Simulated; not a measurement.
## Molecular dynamics of CH₈GeSi (part 1 of 4)

System: CH₈GeSi.
Method: RKS B3LYP-D4/def2-SVP.

It belongs to a series of runs on one base structure; here: dynamics from the highest image of the converged band.

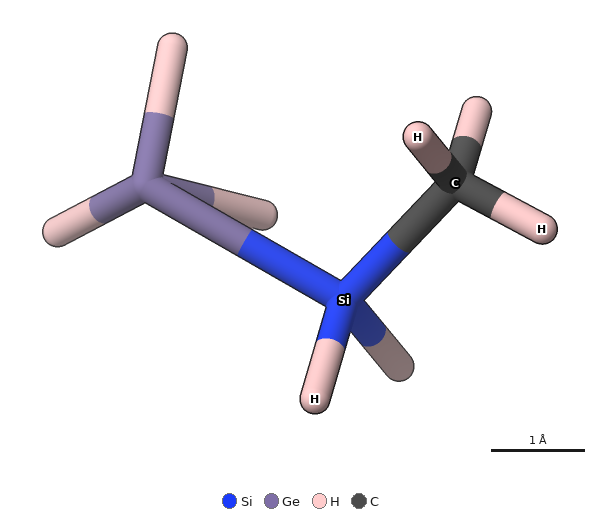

*The structure as given in the input (stick view, seen at a tilt). Sticks mark near contacts.*

**Input**
```yaml
crystal:
  periodic: [false, false, false]
  atoms:
    - { symbol: Si, position_ang: [-0.07076, 0.445182, 0.777028] }
    - { symbol: Ge, position_ang: [1.125872, 0.957738, -1.33726] }
    - { symbol: H, position_ang: [-0.536232, 1.000981, -0.869791] }
    - { symbol: H, position_ang: [0.868384, 2.396292, -1.885475] }
    - { symbol: H, position_ang: [0.598371, 0.013836, -2.464928] }
    - { symbol: H, position_ang: [-1.323147, 1.153201, 1.187676] }
    - { symbol: H, position_ang: [0.936826, 0.822401, 1.81464] }
    - { symbol: C, position_ang: [-0.352896, -1.412107, 0.700129] }
    - { symbol: H, position_ang: [0.576252, -1.94809, 0.455336] }
    - { symbol: H, position_ang: [-0.711431, -1.76764, 1.679888] }
    - { symbol: H, position_ang: [-1.11124, -1.661795, -0.057342] }
basis:
  gaussian: { orbitals: def2-SVP }
hamiltonian:
  xc: b3lyp
  dispersion: d4
md:
  timestep: 0.5
  n_steps: 200
  ensemble: nve
  temperature: 300.0
  initial_velocities: maxwell_boltzmann
  seed: 9710
```

Hardware: 2 threads of Arm Neoverse N1, 16 GiB of memory available, shared host.

Command:
```bash
dft run input.yaml --threads 2 --pin off --max-ram 3072MiB --backend cpu --events-out ev --progress --plain --runs-dir out
```

**What the program printed**
```
Engine: dft, aarch64-unknown-linux-gnu
Functional definition: B3LYP
  parameter a0 = 0.2
  parameter ax = 0.72
  parameter ac = 0.81
  exchange = (1 - a0 - ax)*slater_x + ax*b88_x + a0*exact_x
  correlation = (1 - ac)*vwn_rpa_c + ac*lyp_c
1119 factors; integrals over basis functions are off by at most 4.0e-4 eV
mean field evaluation 1: about -65548.6841 eV, gradient 4.4e1 eV
mean field evaluation 2: about -65546.1155 eV, gradient 5.2e1 eV
mean field evaluation 4: about -65553.3476 eV, gradient 1.2e0 eV
mean field evaluation 8: about -65553.3568 eV, gradient 1.9e-2 eV
mean field -65553.35681351 eV, -2409.0414292353 hartree, gradient 3.9e-5 eV, S^2 0.000000; 0 other end points of the search recorded, 0 dependent functions left out
the calculation of the forces begins
reference -65553.35708727 eV, -2409.0414392957 hartree; 30, 30 occupied and 74, 74 virtual orbitals, 1119 factors
md step     0: t =     0.00 fs  T =   300.0 K  F+E_penalty+E_count = -65553.69967630 eV  E_kin = 0.349002 eV  conserved = -65553.35067431 eV  (24 SCF iters)
these checks for a lower state are left out or cut short: starts, cluster_reference, orbital_swaps, neighbouring_geometries, increment
1119 factors; integrals over basis functions are off by at most 3.9e-4 eV
mean field evaluation 16: about -65553.3488 eV, gradient 1.6e-3 eV
mean field -65553.35269913 eV, -2409.0412780347 hartree, gradient 2.7e-5 eV, S^2 0.000000; 0 other end points of the search recorded, 0 dependent functions left out
the calculation of the forces begins
reference -65553.35297285 eV, -2409.0412880938 hartree; 30, 30 occupied and 74, 74 virtual orbitals, 1119 factors
md step     1: t =     0.50 fs  T =   296.7 K  F+E_penalty+E_count = -65553.69580390 eV  E_kin = 0.345157 eV  conserved = -65553.35064704 eV  (24 SCF iters, 3 dispersion substeps)
[... from here on the SCF iterations and repeated set-up lines of each step are left out, up to the last step ...]
md step     2: t =     1.00 fs  T =   286.9 K  F+E_penalty+E_count = -65553.68434550 eV  E_kin = 0.333810 eV  conserved = -65553.35053556 eV  (25 SCF iters, 3 dispersion substeps)
md step     3: t =     1.50 fs  T =   272.3 K  F+E_penalty+E_count = -65553.66712515 eV  E_kin = 0.316759 eV  conserved = -65553.35036608 eV  (24 SCF iters, 3 dispersion substeps)
md step     4: t =     2.00 fs  T =   255.0 K  F+E_penalty+E_count = -65553.64685063 eV  E_kin = 0.296665 eV  conserved = -65553.35018580 eV  (24 SCF iters, 3 dispersion substeps)
md step     5: t =     2.50 fs  T =   237.5 K  F+E_penalty+E_count = -65553.62638211 eV  E_kin = 0.276338 eV  conserved = -65553.35004419 eV  (24 SCF iters, 3 dispersion substeps)
md step     6: t =     3.00 fs  T =   221.8 K  F+E_penalty+E_count = -65553.60796600 eV  E_kin = 0.257992 eV  conserved = -65553.34997450 eV  (25 SCF iters, 3 dispersion substeps)
md step     7: t =     3.50 fs  T =   208.7 K  F+E_penalty+E_count = -65553.59272468 eV  E_kin = 0.242744 eV  conserved = -65553.34998065 eV  (24 SCF iters, 3 dispersion substeps)
md step     8: t =     4.00 fs  T =   198.2 K  F+E_penalty+E_count = -65553.58058945 eV  E_kin = 0.230550 eV  conserved = -65553.35003991 eV  (24 SCF iters, 3 dispersion substeps)
md step     9: t =     4.50 fs  T =   189.6 K  F+E_penalty+E_count = -65553.57064550 eV  E_kin = 0.220529 eV  conserved = -65553.35011644 eV  (24 SCF iters, 3 dispersion substeps)
md step    10: t =     5.00 fs  T =   181.8 K  F+E_penalty+E_count = -65553.56168485 eV  E_kin = 0.211507 eV  conserved = -65553.35017783 eV  (24 SCF iters, 3 dispersion substeps)
md step    11: t =     5.50 fs  T =   174.1 K  F+E_penalty+E_count = -65553.55271897 eV  E_kin = 0.202514 eV  conserved = -65553.35020486 eV  (24 SCF iters, 3 dispersion substeps)
md step    12: t =     6.00 fs  T =   166.0 K  F+E_penalty+E_count = -65553.54328717 eV  E_kin = 0.193092 eV  conserved = -65553.35019472 eV  (24 SCF iters, 3 dispersion substeps)
md step    13: t =     6.50 fs  T =   157.6 K  F+E_penalty+E_count = -65553.53351183 eV  E_kin = 0.183354 eV  conserved = -65553.35015794 eV  (24 SCF iters, 3 dispersion substeps)
md step    14: t =     7.00 fs  T =   149.4 K  F+E_penalty+E_count = -65553.52394242 eV  E_kin = 0.173831 eV  conserved = -65553.35011144 eV  (24 SCF iters, 3 dispersion substeps)
md step    15: t =     7.50 fs  T =   142.0 K  F+E_penalty+E_count = -65553.51528082 eV  E_kin = 0.165206 eV  conserved = -65553.35007506 eV  (24 SCF iters, 3 dispersion substeps)
md step    16: t =     8.00 fs  T =   135.8 K  F+E_penalty+E_count = -65553.50807911 eV  E_kin = 0.158017 eV  conserved = -65553.35006177 eV  (24 SCF iters, 3 dispersion substeps)
md step    17: t =     8.50 fs  T =   131.0 K  F+E_penalty+E_count = -65553.50252217 eV  E_kin = 0.152445 eV  conserved = -65553.35007758 eV  (24 SCF iters, 3 dispersion substeps)
md step    18: t =     9.00 fs  T =   127.4 K  F+E_penalty+E_count = -65553.49835251 eV  E_kin = 0.148237 eV  conserved = -65553.35011514 eV  (24 SCF iters, 3 dispersion substeps)
md step    19: t =     9.50 fs  T =   124.5 K  F+E_penalty+E_count = -65553.49498316 eV  E_kin = 0.144825 eV  conserved = -65553.35015818 eV  (24 SCF iters, 3 dispersion substeps)
md step    20: t =    10.00 fs  T =   121.7 K  F+E_penalty+E_count = -65553.49175964 eV  E_kin = 0.141575 eV  conserved = -65553.35018415 eV  (24 SCF iters, 3 dispersion substeps)
md step    21: t =    10.50 fs  T =   118.7 K  F+E_penalty+E_count = -65553.48829945 eV  E_kin = 0.138125 eV  conserved = -65553.35017455 eV  (24 SCF iters, 3 dispersion substeps)
md step    22: t =    11.00 fs  T =   115.8 K  F+E_penalty+E_count = -65553.48478259 eV  E_kin = 0.134662 eV  conserved = -65553.35012101 eV  (24 SCF iters, 3 dispersion substeps)
md step    23: t =    11.50 fs  T =   113.5 K  F+E_penalty+E_count = -65553.48207461 eV  E_kin = 0.132042 eV  conserved = -65553.35003223 eV  (24 SCF iters, 3 dispersion substeps)
md step    24: t =    12.00 fs  T =   113.2 K  F+E_penalty+E_count = -65553.48158252 eV  E_kin = 0.131647 eV  conserved = -65553.34993537 eV  (21 SCF iters, 3 dispersion substeps)
md step    25: t =    12.50 fs  T =   116.0 K  F+E_penalty+E_count = -65553.48482773 eV  E_kin = 0.134959 eV  conserved = -65553.34986860 eV  (21 SCF iters, 3 dispersion substeps)
md step    26: t =    13.00 fs  T =   122.9 K  F+E_penalty+E_count = -65553.49285156 eV  E_kin = 0.142985 eV  conserved = -65553.34986690 eV  (21 SCF iters, 3 dispersion substeps)
md step    27: t =    13.50 fs  T =   133.9 K  F+E_penalty+E_count = -65553.50568277 eV  E_kin = 0.155738 eV  conserved = -65553.34994431 eV  (23 SCF iters, 3 dispersion substeps)
md step    28: t =    14.00 fs  T =   147.9 K  F+E_penalty+E_count = -65553.52212520 eV  E_kin = 0.172040 eV  conserved = -65553.35008568 eV  (23 SCF iters, 3 dispersion substeps)
md step    29: t =    14.50 fs  T =   163.1 K  F+E_penalty+E_count = -65553.53999316 eV  E_kin = 0.189741 eV  conserved = -65553.35025168 eV  (23 SCF iters, 3 dispersion substeps)
md step    30: t =    15.00 fs  T =   177.3 K  F+E_penalty+E_count = -65553.55671305 eV  E_kin = 0.206317 eV  conserved = -65553.35039600 eV  (23 SCF iters, 3 dispersion substeps)
md step    31: t =    15.50 fs  T =   188.7 K  F+E_penalty+E_count = -65553.57004112 eV  E_kin = 0.219559 eV  conserved = -65553.35048195 eV  (23 SCF iters, 3 dispersion substeps)
md step    32: t =    16.00 fs  T =   196.1 K  F+E_penalty+E_count = -65553.57863287 eV  E_kin = 0.228140 eV  conserved = -65553.35049325 eV  (23 SCF iters, 3 dispersion substeps)
md step    33: t =    16.50 fs  T =   199.3 K  F+E_penalty+E_count = -65553.58230376 eV  E_kin = 0.231868 eV  conserved = -65553.35043613 eV  (23 SCF iters, 3 dispersion substeps)
md step    34: t =    17.00 fs  T =   199.1 K  F+E_penalty+E_count = -65553.58195653 eV  E_kin = 0.231626 eV  conserved = -65553.35033028 eV  (23 SCF iters, 3 dispersion substeps)
md step    35: t =    17.50 fs  T =   196.9 K  F+E_penalty+E_count = -65553.57926646 eV  E_kin = 0.229062 eV  conserved = -65553.35020408 eV  (23 SCF iters, 3 dispersion substeps)
md step    36: t =    18.00 fs  T =   194.4 K  F+E_penalty+E_count = -65553.57623261 eV  E_kin = 0.226147 eV  conserved = -65553.35008573 eV  (23 SCF iters, 3 dispersion substeps)
md step    37: t =    18.50 fs  T =   193.2 K  F+E_penalty+E_count = -65553.57471999 eV  E_kin = 0.224720 eV  conserved = -65553.34999969 eV  (23 SCF iters, 3 dispersion substeps)
md step    38: t =    19.00 fs  T =   194.4 K  F+E_penalty+E_count = -65553.57608038 eV  E_kin = 0.226121 eV  conserved = -65553.34995948 eV  (23 SCF iters, 3 dispersion substeps)
md step    39: t =    19.50 fs  T =   198.5 K  F+E_penalty+E_count = -65553.58093136 eV  E_kin = 0.230963 eV  conserved = -65553.34996857 eV  (21 SCF iters, 3 dispersion substeps)
md step    40: t =    20.00 fs  T =   205.5 K  F+E_penalty+E_count = -65553.58911431 eV  E_kin = 0.239097 eV  conserved = -65553.35001774 eV  (21 SCF iters, 3 dispersion substeps)
md step    41: t =    20.50 fs  T =   214.7 K  F+E_penalty+E_count = -65553.59983730 eV  E_kin = 0.249747 eV  conserved = -65553.35009071 eV  (24 SCF iters, 3 dispersion substeps)
md step    42: t =    21.00 fs  T =   225.0 K  F+E_penalty+E_count = -65553.61194818 eV  E_kin = 0.261783 eV  conserved = -65553.35016534 eV  (23 SCF iters, 3 dispersion substeps)
md step    43: t =    21.50 fs  T =   235.6 K  F+E_penalty+E_count = -65553.62427553 eV  E_kin = 0.274053 eV  conserved = -65553.35022260 eV  (23 SCF iters, 3 dispersion substeps)
md step    44: t =    22.00 fs  T =   245.6 K  F+E_penalty+E_count = -65553.63592750 eV  E_kin = 0.285675 eV  conserved = -65553.35025268 eV  (23 SCF iters, 3 dispersion substeps)
md step    45: t =    22.50 fs  T =   254.6 K  F+E_penalty+E_count = -65553.64644285 eV  E_kin = 0.296184 eV  conserved = -65553.35025846 eV  (23 SCF iters, 3 dispersion substeps)
md step    46: t =    23.00 fs  T =   262.6 K  F+E_penalty+E_count = -65553.65572574 eV  E_kin = 0.305468 eV  conserved = -65553.35025815 eV  (23 SCF iters, 3 dispersion substeps)
md step    47: t =    23.50 fs  T =   269.5 K  F+E_penalty+E_count = -65553.66376975 eV  E_kin = 0.313496 eV  conserved = -65553.35027422 eV  (23 SCF iters, 3 dispersion substeps)
md step    48: t =    24.00 fs  T =   275.1 K  F+E_penalty+E_count = -65553.67031445 eV  E_kin = 0.319995 eV  conserved = -65553.35031964 eV  (23 SCF iters, 3 dispersion substeps)
md step    49: t =    24.50 fs  T =   278.7 K  F+E_penalty+E_count = -65553.67464140 eV  E_kin = 0.324251 eV  conserved = -65553.35039030 eV  (23 SCF iters, 3 dispersion substeps)
md step    50: t =    25.00 fs  T =   279.5 K  F+E_penalty+E_count = -65553.67565514 eV  E_kin = 0.325194 eV  conserved = -65553.35046124 eV  (23 SCF iters, 3 dispersion substeps)
md step    51: t =    25.50 fs  T =   276.6 K  F+E_penalty+E_count = -65553.67225823 eV  E_kin = 0.321758 eV  conserved = -65553.35050023 eV  (23 SCF iters, 3 dispersion substeps)
md step    52: t =    26.00 fs  T =   269.4 K  F+E_penalty+E_count = -65553.66384359 eV  E_kin = 0.313360 eV  conserved = -65553.35048357 eV  (23 SCF iters, 3 dispersion substeps)
md step    53: t =    26.50 fs  T =   258.1 K  F+E_penalty+E_count = -65553.65067314 eV  E_kin = 0.300270 eV  conserved = -65553.35040315 eV  (23 SCF iters, 3 dispersion substeps)
md step    54: t =    27.00 fs  T =   243.9 K  F+E_penalty+E_count = -65553.63399403 eV  E_kin = 0.283722 eV  conserved = -65553.35027250 eV  (23 SCF iters, 3 dispersion substeps)
md step    55: t =    27.50 fs  T =   228.4 K  F+E_penalty+E_count = -65553.61584644 eV  E_kin = 0.265729 eV  conserved = -65553.35011768 eV  (23 SCF iters, 3 dispersion substeps)
md step    56: t =    28.00 fs  T =   213.8 K  F+E_penalty+E_count = -65553.59865624 eV  E_kin = 0.248685 eV  conserved = -65553.34997075 eV  (23 SCF iters, 3 dispersion substeps)
md step    57: t =    28.50 fs  T =   201.9 K  F+E_penalty+E_count = -65553.58473379 eV  E_kin = 0.234873 eV  conserved = -65553.34986075 eV  (21 SCF iters, 3 dispersion substeps)
md step    58: t =    29.00 fs  T =   194.3 K  F+E_penalty+E_count = -65553.57581254 eV  E_kin = 0.226005 eV  conserved = -65553.34980773 eV  (21 SCF iters, 3 dispersion substeps)
md step    59: t =    29.50 fs  T =   191.6 K  F+E_penalty+E_count = -65553.57272928 eV  E_kin = 0.222910 eV  conserved = -65553.34981917 eV  (21 SCF iters, 3 dispersion substeps)
md step    60: t =    30.00 fs  T =   193.8 K  F+E_penalty+E_count = -65553.57530840 eV  E_kin = 0.225421 eV  conserved = -65553.34988737 eV  (21 SCF iters, 3 dispersion substeps)
md step    61: t =    30.50 fs  T =   199.8 K  F+E_penalty+E_count = -65553.58247533 eV  E_kin = 0.232482 eV  conserved = -65553.34999319 eV  (21 SCF iters, 3 dispersion substeps)
md step    62: t =    31.00 fs  T =   208.4 K  F+E_penalty+E_count = -65553.59256583 eV  E_kin = 0.242457 eV  conserved = -65553.35010878 eV  (21 SCF iters, 3 dispersion substeps)
md step    63: t =    31.50 fs  T =   218.0 K  F+E_penalty+E_count = -65553.60376865 eV  E_kin = 0.253564 eV  conserved = -65553.35020474 eV  (24 SCF iters, 3 dispersion substeps)
md step    64: t =    32.00 fs  T =   227.2 K  F+E_penalty+E_count = -65553.61459507 eV  E_kin = 0.264338 eV  conserved = -65553.35025714 eV  (23 SCF iters, 3 dispersion substeps)
md step    65: t =    32.50 fs  T =   235.5 K  F+E_penalty+E_count = -65553.62425353 eV  E_kin = 0.273997 eV  conserved = -65553.35025604 eV  (23 SCF iters, 3 dispersion substeps)
md step    66: t =    33.00 fs  T =   242.9 K  F+E_penalty+E_count = -65553.63280036 eV  E_kin = 0.282591 eV  conserved = -65553.35020983 eV  (23 SCF iters, 3 dispersion substeps)
md step    67: t =    33.50 fs  T =   250.0 K  F+E_penalty+E_count = -65553.64098694 eV  E_kin = 0.290839 eV  conserved = -65553.35014794 eV  (23 SCF iters, 3 dispersion substeps)
md step    68: t =    34.00 fs  T =   257.6 K  F+E_penalty+E_count = -65553.64980724 eV  E_kin = 0.299699 eV  conserved = -65553.35010812 eV  (23 SCF iters, 3 dispersion substeps)
md step    69: t =    34.50 fs  T =   266.3 K  F+E_penalty+E_count = -65553.65991188 eV  E_kin = 0.309792 eV  conserved = -65553.35011942 eV  (23 SCF iters, 3 dispersion substeps)
md step    70: t =    35.00 fs  T =   275.9 K  F+E_penalty+E_count = -65553.67115195 eV  E_kin = 0.320963 eV  conserved = -65553.35018888 eV  (23 SCF iters, 3 dispersion substeps)
md step    71: t =    35.50 fs  T =   285.5 K  F+E_penalty+E_count = -65553.68248374 eV  E_kin = 0.332191 eV  conserved = -65553.35029305 eV  (24 SCF iters, 3 dispersion substeps)
md step    72: t =    36.00 fs  T =   293.9 K  F+E_penalty+E_count = -65553.69231602 eV  E_kin = 0.341924 eV  conserved = -65553.35039180 eV  (24 SCF iters, 3 dispersion substeps)
md step    73: t =    36.50 fs  T =   299.7 K  F+E_penalty+E_count = -65553.69913199 eV  E_kin = 0.348688 eV  conserved = -65553.35044402 eV  (25 SCF iters, 3 dispersion substeps)
md step    74: t =    37.00 fs  T =   302.3 K  F+E_penalty+E_count = -65553.70211498 eV  E_kin = 0.351688 eV  conserved = -65553.35042686 eV  (24 SCF iters, 3 dispersion substeps)
md step    75: t =    37.50 fs  T =   301.9 K  F+E_penalty+E_count = -65553.70151471 eV  E_kin = 0.351173 eV  conserved = -65553.35034195 eV  (24 SCF iters, 3 dispersion substeps)
md step    76: t =    38.00 fs  T =   299.5 K  F+E_penalty+E_count = -65553.69864248 eV  E_kin = 0.348431 eV  conserved = -65553.35021136 eV  (24 SCF iters, 3 dispersion substeps)
md step    77: t =    38.50 fs  T =   297.0 K  F+E_penalty+E_count = -65553.69553088 eV  E_kin = 0.345461 eV  conserved = -65553.35006997 eV  (24 SCF iters, 3 dispersion substeps)
md step    78: t =    39.00 fs  T =   296.1 K  F+E_penalty+E_count = -65553.69438587 eV  E_kin = 0.344430 eV  conserved = -65553.34995623 eV  (24 SCF iters, 3 dispersion substeps)
md step    79: t =    39.50 fs  T =   298.4 K  F+E_penalty+E_count = -65553.69699237 eV  E_kin = 0.347093 eV  conserved = -65553.34989951 eV  (24 SCF iters, 3 dispersion substeps)
md step    80: t =    40.00 fs  T =   304.6 K  F+E_penalty+E_count = -65553.70424161 eV  E_kin = 0.354325 eV  conserved = -65553.34991616 eV  (24 SCF iters, 3 dispersion substeps)
md step    81: t =    40.50 fs  T =   314.5 K  F+E_penalty+E_count = -65553.71588583 eV  E_kin = 0.365883 eV  conserved = -65553.35000251 eV  (24 SCF iters, 3 dispersion substeps)
md step    82: t =    41.00 fs  T =   327.0 K  F+E_penalty+E_count = -65553.73058832 eV  E_kin = 0.380451 eV  conserved = -65553.35013743 eV  (24 SCF iters, 3 dispersion substeps)
md step    83: t =    41.50 fs  T =   340.4 K  F+E_penalty+E_count = -65553.74624673 eV  E_kin = 0.395958 eV  conserved = -65553.35028905 eV  (24 SCF iters, 3 dispersion substeps)
md step    84: t =    42.00 fs  T =   352.5 K  F+E_penalty+E_count = -65553.76050161 eV  E_kin = 0.410081 eV  conserved = -65553.35042071 eV  (24 SCF iters, 3 dispersion substeps)
md step    85: t =    42.50 fs  T =   361.7 K  F+E_penalty+E_count = -65553.77130926 eV  E_kin = 0.420809 eV  conserved = -65553.35050012 eV  (24 SCF iters, 3 dispersion substeps)
md step    86: t =    43.00 fs  T =   367.0 K  F+E_penalty+E_count = -65553.77743618 eV  E_kin = 0.426927 eV  conserved = -65553.35050922 eV  (24 SCF iters, 3 dispersion substeps)
md step    87: t =    43.50 fs  T =   368.2 K  F+E_penalty+E_count = -65553.77873971 eV  E_kin = 0.428290 eV  conserved = -65553.35044985 eV  (24 SCF iters, 3 dispersion substeps)
md step    88: t =    44.00 fs  T =   366.0 K  F+E_penalty+E_count = -65553.77614076 eV  E_kin = 0.425797 eV  conserved = -65553.35034334 eV  (24 SCF iters, 3 dispersion substeps)
md step    89: t =    44.50 fs  T =   361.9 K  F+E_penalty+E_count = -65553.77127469 eV  E_kin = 0.421047 eV  conserved = -65553.35022809 eV  (24 SCF iters, 3 dispersion substeps)
md step    90: t =    45.00 fs  T =   357.4 K  F+E_penalty+E_count = -65553.76590514 eV  E_kin = 0.415762 eV  conserved = -65553.35014325 eV  (24 SCF iters, 3 dispersion substeps)
md step    91: t =    45.50 fs  T =   353.5 K  F+E_penalty+E_count = -65553.76132335 eV  E_kin = 0.411211 eV  conserved = -65553.35011284 eV  (24 SCF iters, 3 dispersion substeps)
md step    92: t =    46.00 fs  T =   350.6 K  F+E_penalty+E_count = -65553.75798096 eV  E_kin = 0.407846 eV  conserved = -65553.35013533 eV  (24 SCF iters, 3 dispersion substeps)
md step    93: t =    46.50 fs  T =   348.4 K  F+E_penalty+E_count = -65553.75551372 eV  E_kin = 0.405328 eV  conserved = -65553.35018576 eV  (24 SCF iters, 3 dispersion substeps)
md step    94: t =    47.00 fs  T =   346.3 K  F+E_penalty+E_count = -65553.75312262 eV  E_kin = 0.402893 eV  conserved = -65553.35022955 eV  (24 SCF iters, 3 dispersion substeps)
md step    95: t =    47.50 fs  T =   343.7 K  F+E_penalty+E_count = -65553.75010727 eV  E_kin = 0.399869 eV  conserved = -65553.35023838 eV  (24 SCF iters, 3 dispersion substeps)
md step    96: t =    48.00 fs  T =   340.5 K  F+E_penalty+E_count = -65553.74630511 eV  E_kin = 0.396103 eV  conserved = -65553.35020197 eV  (24 SCF iters, 3 dispersion substeps)
md step    97: t =    48.50 fs  T =   337.1 K  F+E_penalty+E_count = -65553.74226488 eV  E_kin = 0.392137 eV  conserved = -65553.35012784 eV  (24 SCF iters, 3 dispersion substeps)
md step    98: t =    49.00 fs  T =   334.5 K  F+E_penalty+E_count = -65553.73912832 eV  E_kin = 0.389090 eV  conserved = -65553.35003808 eV  (24 SCF iters, 3 dispersion substeps)
```

Time and hardware: the B3LYP-D4/def2-SVP dynamics run behind this (11 atoms in its input) took 13 min (wall time) on 2 threads of Arm Neoverse N1. The machine was shared, so the time is rough. The program was a development build.
